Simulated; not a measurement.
# Geometry relaxation of Sr18HN (part 1 of 3)

System: Sr18HN (slab, 20 atoms in the cell).
Method: DFT PBE-D3(BJ), scalar-relativistic, plane waves, PAW, no spin polarisation.

The input holds or restrains some coordinates. It belongs to a series of runs on one base structure; here: end point A relaxed.

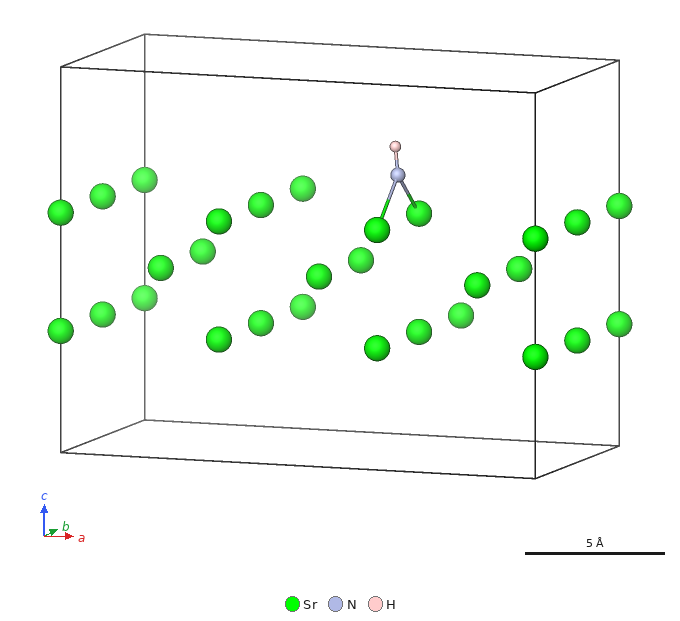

The structure as given in the input (ball-and-stick view of the cell of the calculation, with the vacuum cut short, seen slightly off an axis). An atom can appear more than once, as a periodic image.

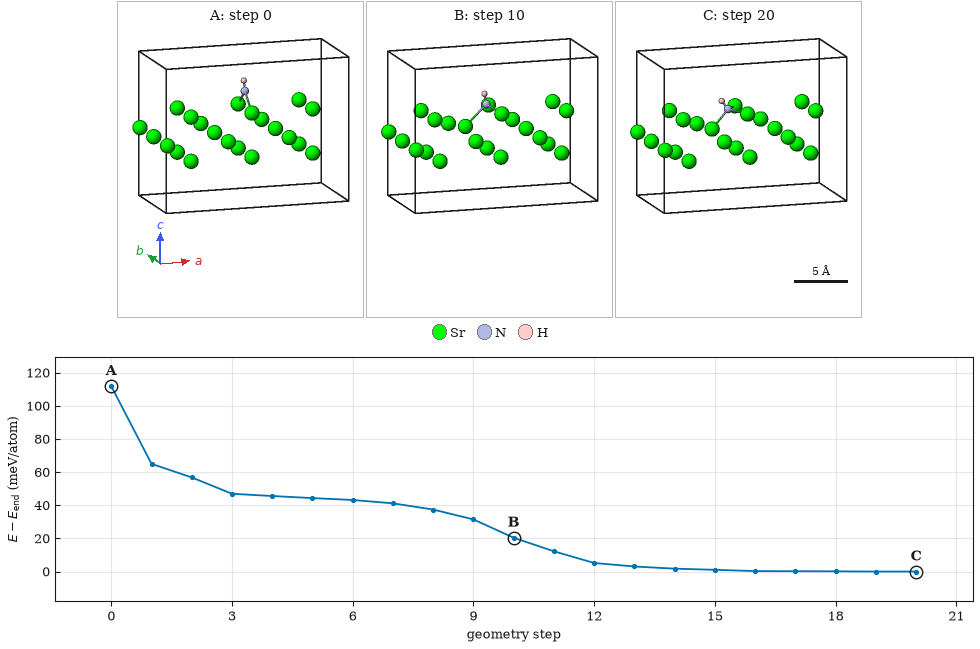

Frames of the restrained relaxation (ball-and-stick view of the cell of the calculation, with the vacuum cut short (origin shifted), seen slightly off an axis) above the curves, on which the letters mark them (the first geometry is step 0 here and step 1 in the log).

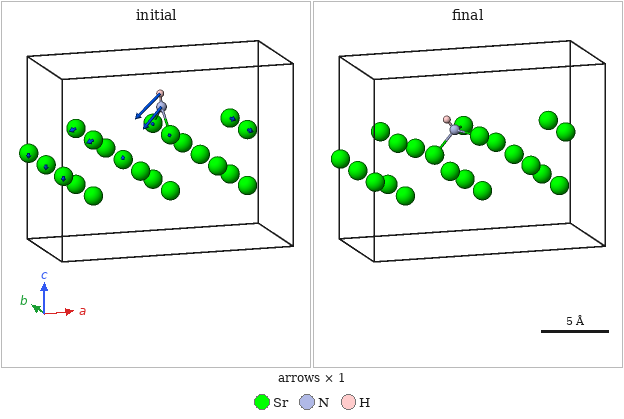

Before (left) and after (right) the restrained relaxation, at one scale (ball-and-stick view of the cell of the calculation, with the vacuum cut short (origin shifted), seen slightly off an axis). The blue arrows give the displacements, at true length. The largest move is that of H20, 2.74 Å. By element the largest moves are H 2.74 Å, N 2.22 Å, Sr 0.62 Å. The lattice vectors keep their values. Among the contacts that change: Sr8–N19 4.896 → 2.437 Å, Sr15–N19 2.750 → 2.379 Å, Sr18–N19 2.731 → 2.379 Å, N19–H20 1.035 → 1.040 Å. New near contacts form: Sr8–N19 (4.90 → 2.44 Å). Among the angles that change: Sr15–N19–H20 128.7° → 113.2°, Sr18–N19–H20 127.7° → 113.3°, Sr15–N19–Sr18 103.3° → 111.7°. The energy falls by 112 meV per atom in 20 geometry steps. Largest force component left free by the constraints: 2.2 eV/Å at the start, 0.011 eV/Å at the end. (Atoms are counted from 1 in the order of the input.)

The input that produced these results follows, with the program's output.

### Input file
```yaml
crystal:
  lattice:
    - [18.24, 0.0, 0.0]
    - [0.0, 8.598418, 0.0]
    - [0.0, 0.0, 15.299209]
  atoms:
    - { symbol: Sr, position: [0.0, 0.0, 0.0653629] }
    - { symbol: Sr, position: [0.3333333, 0.0, 0.0653629] }
    - { symbol: Sr, position: [0.6666667, 0.0, 0.0653629] }
    - { symbol: Sr, position: [0.0, 0.5, 0.0653629] }
    - { symbol: Sr, position: [0.3333333, 0.5, 0.0653629] }
    - { symbol: Sr, position: [0.6666667, 0.5, 0.0653629] }
    - { symbol: Sr, position: [0.1666667, 0.25, 0.2058672] }
    - { symbol: Sr, position: [0.5, 0.25, 0.2058672] }
    - { symbol: Sr, position: [0.8333333, 0.25, 0.2058672] }
    - { symbol: Sr, position: [0.1666667, 0.75, 0.2058672] }
    - { symbol: Sr, position: [0.5, 0.75, 0.2058672] }
    - { symbol: Sr, position: [0.8333333, 0.75, 0.2058672] }
    - { symbol: Sr, position: [0.0, 0.0, 0.3463714] }
    - { symbol: Sr, position: [0.3333333, 0.0, 0.3463714] }
    - { symbol: Sr, position: [0.6666667, 0.0, 0.3463714] }
    - { symbol: Sr, position: [0.0, 0.5, 0.3463714] }
    - { symbol: Sr, position: [0.3333333, 0.5, 0.3463714] }
    - { symbol: Sr, position: [0.6666667, 0.5, 0.3463714] }
    - { symbol: "N", position: [0.6658565, 0.2514003, 0.4574883] }
    - { symbol: H, position: [0.6604132, 0.2527877, 0.524812] }
basis:
  ecutwfc: 420.0
kpoints:
  mp_grid: { grid: [1, 2, 1] }
hamiltonian:
  xc: pbe
  dispersion: d3bj
scf:
  occupations: { method: gaussian, width: 0.1 }
  lower_state_search: "off"
relax:
  f_tol: 0.03
  max_steps: 60
  adjacent_minimum: "off"
  constraints: [{ sites: [0, 1, 2, 3, 4, 5] }]
```

Command:
```bash
dft run input.yaml --threads 4 --pin off --max-ram 10240MiB --backend cpu --events-out ev --progress --plain --runs-dir out
```

### Log
```
Engine: dft, x86_64-unknown-linux-gnu
Pseudopotentials: kind: paw
Pseudopotential: Sr, paw, valence charge 10, recommended cutoff 420 eV (normal), Sr.paw
Pseudopotential: N, paw, valence charge 5, recommended cutoff 420 eV (normal), N.paw
Pseudopotential: H, paw, valence charge 1, recommended cutoff 420 eV (normal), H.paw
Functional definition: PBE
  parameter kappa = 0.804
  parameter beta = 0.06672455060314922
  exchange = pbe_x(kappa = kappa, mu = beta*pi^2/3)
  correlation = pbe_c(beta = beta)
Crystal: 20 atoms, lattice volume = 2399.454 Å³
Basis set: ecut = 420 eV, 46919 PW (Γ), exchange–correlation on 250×120×216 points (8 copies of the dense FFT grid, shifted against one another)
Bands: 113, of which v1, the nominal top of the filled ones, is band 93 counted from 1 (92 counted from 0)
Symmetry: 1 space group operations
Space group: P1 (ITA 1), of the structure as read, at distance tolerance 1.3e-4 Å
k-points: 2
Non-local potential: Sr, projectors of the file, l = 0: 3, l = 1: 2, l = 2: 2
Non-local potential: N, projectors of the file, l = 0: 2, l = 1: 2, l = 2: 1
Non-local potential: H, projectors of the file, l = 0: 2, l = 1: 1
PAW form: soft (Blöchl's): semilocal exchange-correlation on the pseudo side does not see the compensation charge
PAW one-centre angular grid: Sr, 110 points (default); XC on 64 Gauss nodes
PAW one-centre angular grid: N, 110 points (default); XC on 64 Gauss nodes
PAW one-centre angular grid: H, 110 points (default); XC on 64 Gauss nodes
Initial density: superposition of atomic densities (neutral atoms: chi_scale 0, normalization atom), corrected by the library's trained network
Initial wavefunctions: pseudopotential atomic-orbital guess
Functional: x = pbe(κ = 0.804, μ = 0.2195149727645171), c = pbe(β = 0.06672455060314922)
SCF iter   1: F=—  HF=-64190.592672 eV  |F-HF|=—  |Δ(HF+E_count)|=         —  Δρ=4.12e-3  dr2=2.85e0  ethr=1.77e-3  ⟨swp⟩=18.0  Hψ=1541  notcnv=0
preconditioner: auto → LDOS  [insulator: Δε(μ)=0.149 eV  Ē_g=1.850 eV  σ=0.100 eV  W_gap=0.52  n_scr=234 (ndim 8)  ℏωp=4.8 eV  f_vac=0.421  D(μ)=18.40/eV (n_scr^D=72)  ε∞_Penn≈7.7  β→1.0]
SCF iter   2: F=—  HF=-64195.687839 eV  |F-HF|=—  |Δ(HF+E_count)|=    5.10e0  Δρ=3.14e-2  dr2=9.06e1  ethr=1.53e-3  ⟨swp⟩=3.5  Hψ=437  notcnv=0  defer=3  recentre
SCF iter   3: F=—  HF=-64190.567613 eV  |F-HF|=—  |Δ(HF+E_count)|=    5.12e0  Δρ=3.88e-3  dr2=2.01e0  ethr=1.53e-3  ⟨swp⟩=4.0  Hψ=416  notcnv=0
SCF iter   4: F=—  HF=-64190.460894 eV  |F-HF|=—  |Δ(HF+E_count)|=   1.07e-1  Δρ=2.34e-3  dr2=9.99e-1  ethr=1.08e-3  ⟨swp⟩=1.0  Hψ=260  notcnv=0
SCF iter   5: F=—  HF=-64190.396670 eV  |F-HF|=—  |Δ(HF+E_count)|=   6.42e-2  Δρ=9.59e-4  dr2=1.58e-1  ethr=5.37e-4  ⟨swp⟩=2.0  Hψ=228  notcnv=0
SCF iter   6: F=—  HF=-64190.414735 eV  |F-HF|=—  |Δ(HF+E_count)|=   1.81e-2  Δρ=1.98e-3  dr2=3.21e-1  ethr=8.49e-5  ⟨swp⟩=2.0  Hψ=300  notcnv=0  defer=1
SCF iter   7: F=—  HF=-64190.387325 eV  |F-HF|=—  |Δ(HF+E_count)|=   2.74e-2  Δρ=1.01e-3  dr2=9.03e-2  ethr=8.49e-5  ⟨swp⟩=2.0  Hψ=259  notcnv=0  defer=1
SCF iter   8: F=—  HF=-64190.378710 eV  |F-HF|=—  |Δ(HF+E_count)|=   8.62e-3  Δρ=2.28e-4  dr2=4.83e-3  ethr=4.85e-5  ⟨swp⟩=2.0  Hψ=266  notcnv=0  defer=1
SCF iter   9: F=—  HF=-64190.378362 eV  |F-HF|=—  |Δ(HF+E_count)|=   3.48e-4  Δρ=1.05e-4  dr2=1.12e-3  ethr=2.60e-6  ⟨swp⟩=2.5  Hψ=275  notcnv=0  defer=1
SCF iter  10: F=—  HF=-64190.378291 eV  |F-HF|=—  |Δ(HF+E_count)|=   7.11e-5  Δρ=1.96e-5  dr2=4.52e-5  ethr=6.00e-7  ⟨swp⟩=2.5  Hψ=231  notcnv=0  defer=1
SCF iter  11: F=-64190.378289 eV  HF=-64190.378296 eV  |F-HF|=6.93e-6  |Δ(HF+E_count)|=   5.85e-6  Δρ=1.02e-5  dr2=8.25e-6  ethr=1.21e-8  ⟨swp⟩=7.5  Hψ=784  notcnv=0
SCF 1 converged in 11 iterations: F = -64190.378289 eV  dr2 = 8.25e-6
  greatest PAW one-centre occupation: 0.988 electrons in one spin orbital (limit 2), on the Sr atom at site 5 (counted from 0), in its partial waves of l = 0
relax step   1: F+E_penalty+E_count = -64190.37828950 eV  Δ(F+E_penalty+E_count) = +0.000e0 eV  max|allowed force component| = 2.193e0 eV/Å  Δτ_max = 0.0000 Å  (11 SCF iters, dr2 threshold 2.25e-5 eV, accepted)
Initial density: handed on by an earlier stage of this run
Initial wavefunctions: those handed on with the density
iter 1 solved again at ethr=3.86e-4 eV; its pass at ethr=3.10e-3 eV (dr2=7.19e-1 eV) is discarded
SCF iter   1: F=—  HF=-64191.479905 eV  |F-HF|=—  |Δ(HF+E_count)|=         —  Δρ=4.69e-3  dr2=7.26e-1  ethr=3.86e-4  ⟨swp⟩=1.0  Hψ=799  notcnv=0  defer=3
preconditioner: auto → LDOS  [insulator: Δε(μ)=0.159 eV  Ē_g=1.841 eV  σ=0.100 eV  W_gap=0.56  n_scr=234 (ndim 8)  ℏωp=4.8 eV  f_vac=0.420  D(μ)=17.58/eV (n_scr^D=64)  ε∞_Penn≈7.8  β→1.0]
SCF iter   2: F=—  HF=-64191.890970 eV  |F-HF|=—  |Δ(HF+E_count)|=   4.11e-1  Δρ=1.49e-2  dr2=1.38e1  ethr=3.86e-4  ⟨swp⟩=4.5  Hψ=572  notcnv=0  defer=3  recentre
SCF iter   3: F=—  HF=-64191.347332 eV  |F-HF|=—  |Δ(HF+E_count)|=   5.44e-1  Δρ=2.12e-3  dr2=1.65e-1  ethr=3.86e-4  ⟨swp⟩=4.0  Hψ=451  notcnv=0  defer=1
SCF iter   4: F=—  HF=-64191.316658 eV  |F-HF|=—  |Δ(HF+E_count)|=   3.07e-2  Δρ=4.64e-4  dr2=6.65e-3  ethr=8.86e-5  ⟨swp⟩=3.0  Hψ=359  notcnv=0  defer=1
SCF iter   5: F=—  HF=-64191.315902 eV  |F-HF|=—  |Δ(HF+E_count)|=   7.55e-4  Δρ=1.04e-4  dr2=6.68e-4  ethr=3.57e-6  ⟨swp⟩=3.0  Hψ=295  notcnv=0  defer=1
SCF iter   6: F=—  HF=-64191.315971 eV  |F-HF|=—  |Δ(HF+E_count)|=   6.83e-5  Δρ=6.51e-5  dr2=2.99e-4  ethr=3.59e-7  ⟨swp⟩=2.0  Hψ=289  notcnv=0  defer=1
SCF iter   7: F=-64191.315879 eV  HF=-64191.315961 eV  |F-HF|=8.23e-5  |Δ(HF+E_count)|=   9.63e-6  Δρ=3.08e-5  dr2=9.41e-5  ethr=5.38e-8  ⟨swp⟩=5.0  Hψ=747  notcnv=0
SCF 2 converged in 7 iterations: F = -64191.315879 eV  dr2 = 9.41e-5
relax step   2: F+E_penalty+E_count = -64191.31587871 eV  Δ(F+E_penalty+E_count) = -9.376e-1 eV  max|allowed force component| = 9.997e-1 eV/Å  Δτ_max = 0.1950 Å  (7 SCF iters, dr2 threshold 1.00e-4 eV, accepted)
iter 1 solved again at ethr=6.11e-4 eV; its pass at ethr=3.10e-3 eV (dr2=1.14e0 eV) is discarded
SCF iter   1: F=—  HF=-64191.778335 eV  |F-HF|=—  |Δ(HF+E_count)|=         —  Δρ=6.27e-3  dr2=1.14e0  ethr=6.11e-4  ⟨swp⟩=1.0  Hψ=834  notcnv=0  defer=3
preconditioner: auto → LDOS  [insulator: Δε(μ)=0.157 eV  Ē_g=1.941 eV  σ=0.100 eV  W_gap=0.56  n_scr=234 (ndim 8)  ℏωp=4.8 eV  f_vac=0.422  D(μ)=17.35/eV (n_scr^D=64)  ε∞_Penn≈7.1  β→1.0]
SCF iter   2: F=—  HF=-64192.212725 eV  |F-HF|=—  |Δ(HF+E_count)|=   4.34e-1  Δρ=1.15e-2  dr2=5.15e0  ethr=6.11e-4  ⟨swp⟩=4.0  Hψ=552  notcnv=0  defer=3  recentre
SCF iter   3: F=—  HF=-64191.491849 eV  |F-HF|=—  |Δ(HF+E_count)|=   7.21e-1  Δρ=1.69e-3  dr2=7.55e-2  ethr=6.11e-4  ⟨swp⟩=4.0  Hψ=397  notcnv=0  defer=3
[...]
  greatest PAW one-centre occupation: 0.988 electrons in one spin orbital (limit 2), on the Sr atom at site 2 (counted from 0), in its partial waves of l = 0
relax step   3: F+E_penalty+E_count = -64191.47984060 eV  Δ(F+E_penalty+E_count) = -1.640e-1 eV  max|allowed force component| = 1.448e0 eV/Å  Δτ_max = 0.1902 Å  (7 SCF iters, dr2 threshold 6.25e-5 eV, accepted)
preconditioner: auto → LDOS  [insulator: Δε(μ)=0.140 eV  Ē_g=1.823 eV  σ=0.100 eV  W_gap=0.51  n_scr=234 (ndim 8)  ℏωp=4.8 eV  f_vac=0.431  D(μ)=17.24/eV (n_scr^D=64)  ε∞_Penn≈7.9  β→1.0]
relax step   4: F+E_penalty+E_count = -64191.67687728 eV  Δ(F+E_penalty+E_count) = -1.970e-1 eV  max|allowed force component| = 2.710e-1 eV/Å  Δτ_max = 0.1819 Å  (6 SCF iters, dr2 threshold 1.00e-4 eV, accepted)
eigensolver tolerance schedule calibrated: the retry pair's looser diagonalisation under-reported the residual by θ = 0.15 (0.17/decade); ethr = c·dr2/N_el runs at the constant in force after the calibration composes with the one it found (an armed cap, an earlier calibration), c = 3.5e-2
preconditioner: auto → LDOS  [metal: Δε(μ)=0.023 eV  Ē_g=1.838 eV  σ=0.100 eV  W_gap=0.13  n_scr=234 (ndim 8)  ℏωp=4.8 eV  f_vac=0.436  D(μ)=15.00/eV (n_scr^D=44)  β→1.0]
  greatest PAW one-centre occupation: 0.988 electrons in one spin orbital (limit 2), on the Sr atom at site 3 (counted from 0), in its partial waves of l = 0
relax step   5: F+E_penalty+E_count = -64191.70414790 eV  Δ(F+E_penalty+E_count) = -2.727e-2 eV  max|allowed force component| = 7.764e-1 eV/Å  Δτ_max = 0.2000 Å  (8 SCF iters, dr2 threshold 4.59e-6 eV, accepted)
preconditioner: auto → LDOS  [metal: Δε(μ)=0.019 eV  Ē_g=1.831 eV  σ=0.100 eV  W_gap=0.11  n_scr=234 (ndim 8)  ℏωp=4.8 eV  f_vac=0.436  D(μ)=15.62/eV (n_scr^D=56)  β→1.0]
relax step   6: F+E_penalty+E_count = -64191.72933348 eV  Δ(F+E_penalty+E_count) = -2.519e-2 eV  max|allowed force component| = 1.668e-1 eV/Å  Δτ_max = 0.1887 Å  (6 SCF iters, dr2 threshold 3.77e-5 eV, accepted)
preconditioner: auto → LDOS  [metal: Δε(μ)=0.033 eV  Ē_g=1.836 eV  σ=0.100 eV  W_gap=0.18  n_scr=234 (ndim 8)  ℏωp=4.8 eV  f_vac=0.435  D(μ)=14.88/eV (n_scr^D=44)  β→1.0]
  greatest PAW one-centre occupation: 0.988 electrons in one spin orbital (limit 2), on the Sr atom at site 0 (counted from 0), in its partial waves of l = 0
relax step   7: F+E_penalty+E_count = -64191.75207364 eV  Δ(F+E_penalty+E_count) = -2.274e-2 eV  max|allowed force component| = 2.660e-1 eV/Å  Δτ_max = 0.1951 Å  (8 SCF iters, dr2 threshold 1.74e-6 eV, accepted)
preconditioner: auto → LDOS  [metal: Δε(μ)=0.040 eV  Ē_g=1.853 eV  σ=0.100 eV  W_gap=0.22  n_scr=234 (ndim 8)  ℏωp=4.8 eV  f_vac=0.435  D(μ)=15.06/eV (n_scr^D=44)  β→1.0]
relax step   8: F+E_penalty+E_count = -64191.79239827 eV  Δ(F+E_penalty+E_count) = -4.032e-2 eV  max|allowed force component| = 4.616e-1 eV/Å  Δτ_max = 0.1956 Å  (8 SCF iters, dr2 threshold 4.42e-6 eV, accepted)
preconditioner: auto → LDOS  [metal: Δε(μ)=0.041 eV  Ē_g=1.869 eV  σ=0.100 eV  W_gap=0.23  n_scr=234 (ndim 8)  ℏωp=4.8 eV  f_vac=0.434  D(μ)=15.39/eV (n_scr^D=48)  β→1.0]
relax step   9: F+E_penalty+E_count = -64191.86766411 eV  Δ(F+E_penalty+E_count) = -7.527e-2 eV  max|allowed force component| = 4.345e-1 eV/Å  Δτ_max = 0.1954 Å  (6 SCF iters, dr2 threshold 1.00e-4 eV, accepted)
preconditioner: auto → LDOS  [metal: Δε(μ)=0.041 eV  Ē_g=1.886 eV  σ=0.100 eV  W_gap=0.22  n_scr=234 (ndim 8)  ℏωp=4.8 eV  f_vac=0.434  D(μ)=15.64/eV (n_scr^D=56)  β→1.0]
relax step  10: F+E_penalty+E_count = -64191.98697913 eV  Δ(F+E_penalty+E_count) = -1.193e-1 eV  max|allowed force component| = 3.950e-1 eV/Å  Δτ_max = 0.1951 Å  (5 SCF iters, dr2 threshold 1.00e-4 eV, accepted)
preconditioner: auto → LDOS  [metal: Δε(μ)=0.043 eV  Ē_g=1.916 eV  σ=0.100 eV  W_gap=0.24  n_scr=234 (ndim 8)  ℏωp=4.8 eV  f_vac=0.433  D(μ)=16.11/eV (n_scr^D=60)  β→1.0]
relax step  11: F+E_penalty+E_count = -64192.20787535 eV  Δ(F+E_penalty+E_count) = -2.209e-1 eV  max|allowed force component| = 4.439e-1 eV/Å  Δτ_max = 0.1949 Å  (6 SCF iters, dr2 threshold 1.00e-4 eV, accepted)
preconditioner: auto → LDOS  [metal: Δε(μ)=0.038 eV  Ē_g=1.934 eV  σ=0.100 eV  W_gap=0.21  n_scr=234 (ndim 8)  ℏωp=4.8 eV  f_vac=0.432  D(μ)=16.57/eV (n_scr^D=64)  β→1.0]
relax step  12: F+E_penalty+E_count = -64192.37148977 eV  Δ(F+E_penalty+E_count) = -1.636e-1 eV  max|allowed force component| = 5.310e-1 eV/Å  Δτ_max = 0.1949 Å  (5 SCF iters, dr2 threshold 1.00e-4 eV, accepted)
preconditioner: auto → LDOS  [metal: Δε(μ)=0.039 eV  Ē_g=1.989 eV  σ=0.100 eV  W_gap=0.21  n_scr=234 (ndim 8)  ℏωp=4.8 eV  f_vac=0.432  D(μ)=17.25/eV (n_scr^D=64)  β→1.0]
relax step  13: F+E_penalty+E_count = -64192.51279980 eV  Δ(F+E_penalty+E_count) = -1.413e-1 eV  max|allowed force component| = 3.209e-1 eV/Å  Δτ_max = 0.1947 Å  (6 SCF iters, dr2 threshold 1.00e-4 eV, accepted)
preconditioner: auto → LDOS  [metal: Δε(μ)=0.034 eV  Ē_g=1.967 eV  σ=0.100 eV  W_gap=0.19  n_scr=234 (ndim 8)  ℏωp=4.8 eV  f_vac=0.432  D(μ)=17.74/eV (n_scr^D=72)  β→1.0]
relax step  14: F+E_penalty+E_count = -64192.55485760 eV  Δ(F+E_penalty+E_count) = -4.206e-2 eV  max|allowed force component| = 2.551e-1 eV/Å  Δτ_max = 0.2000 Å  (6 SCF iters, dr2 threshold 3.76e-5 eV, accepted)
preconditioner: auto → LDOS  [metal: Δε(μ)=0.031 eV  Ē_g=1.965 eV  σ=0.100 eV  W_gap=0.17  n_scr=234 (ndim 8)  ℏωp=4.8 eV  f_vac=0.432  D(μ)=17.21/eV (n_scr^D=64)  β→1.0]
relax step  15: F+E_penalty+E_count = -64192.58093808 eV  Δ(F+E_penalty+E_count) = -2.608e-2 eV  max|allowed force component| = 3.152e-1 eV/Å  Δτ_max = 0.1936 Å  (6 SCF iters, dr2 threshold 2.38e-5 eV, accepted)
preconditioner: auto → LDOS  [metal: Δε(μ)=0.033 eV  Ē_g=1.957 eV  σ=0.100 eV  W_gap=0.18  n_scr=234 (ndim 8)  ℏωp=4.8 eV  f_vac=0.432  D(μ)=17.23/eV (n_scr^D=64)  β→1.0]
relax step  16: F+E_penalty+E_count = -64192.59488929 eV  Δ(F+E_penalty+E_count) = -1.395e-2 eV  max|allowed force component| = 3.762e-1 eV/Å  Δτ_max = 0.1924 Å  (5 SCF iters, dr2 threshold 6.28e-5 eV, accepted)
preconditioner: auto → LDOS  [metal: Δε(μ)=0.023 eV  Ē_g=1.970 eV  σ=0.100 eV  W_gap=0.13  n_scr=234 (ndim 8)  ℏωp=4.8 eV  f_vac=0.433  D(μ)=16.98/eV (n_scr^D=64)  β→1.0]
relax step  17: F+E_penalty+E_count = -64192.61029444 eV  Δ(F+E_penalty+E_count) = -1.541e-2 eV  max|allowed force component| = 1.027e-1 eV/Å  Δτ_max = 0.2000 Å  (6 SCF iters, dr2 threshold 1.00e-4 eV, accepted)
preconditioner: auto → LDOS  [metal: Δε(μ)=0.030 eV  Ē_g=1.972 eV  σ=0.100 eV  W_gap=0.17  n_scr=234 (ndim 8)  ℏωp=4.8 eV  f_vac=0.433  D(μ)=16.66/eV (n_scr^D=64)  β→1.0]
relax step  18: F+E_penalty+E_count = -64192.61168339 eV  Δ(F+E_penalty+E_count) = -1.389e-3 eV  max|allowed force component| = 9.103e-2 eV/Å  Δτ_max = 0.1815 Å  (9 SCF iters, accepted)
preconditioner: auto → LDOS  [metal: Δε(μ)=0.027 eV  Ē_g=1.965 eV  σ=0.100 eV  W_gap=0.15  n_scr=234 (ndim 8)  ℏωp=4.8 eV  f_vac=0.434  D(μ)=16.69/eV (n_scr^D=64)  β→1.0]
relax step  19: F+E_penalty+E_count = -64192.61318667 eV  Δ(F+E_penalty+E_count) = -1.503e-3 eV  max|allowed force component| = 8.681e-2 eV/Å  Δτ_max = 0.1220 Å  (9 SCF iters, accepted)
preconditioner: auto → LDOS  [metal: Δε(μ)=0.030 eV  Ē_g=1.965 eV  σ=0.100 eV  W_gap=0.16  n_scr=234 (ndim 8)  ℏωp=4.8 eV  f_vac=0.433  D(μ)=17.35/eV (n_scr^D=64)  β→1.0]
```

The PBE-D3(BJ) relaxation behind this (20 atoms in its input) took 63 s of wall time on 4 threads of AMD EPYC 9R45 (Zen 5), with a peak memory of 2.9 GiB. The host was shared with other jobs. The program was a development build.
